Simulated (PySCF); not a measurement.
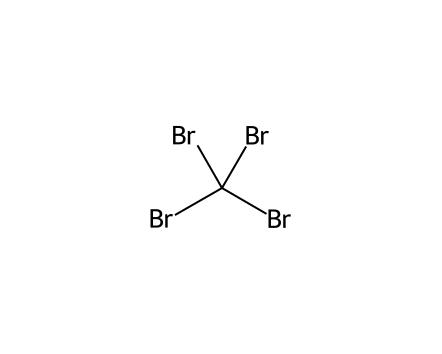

Source: calculation with PySCF.

A structural formula.

Transcribe the drawing into SMILES.

BrC(Br)(Br)Br

What is the molecular formula?

CBr4.

An optimisation with PBE0-D3(BJ)/def2-SVP gave a structure of which point group?

Td.

The PBE0-D3(BJ)/def2-SVP geometry optimisation behind this (5 atoms in its input) took 93 s of wall time on one thread of Arm Neoverse V1, with a peak memory of 0.72 GiB. The host was shared with other jobs.
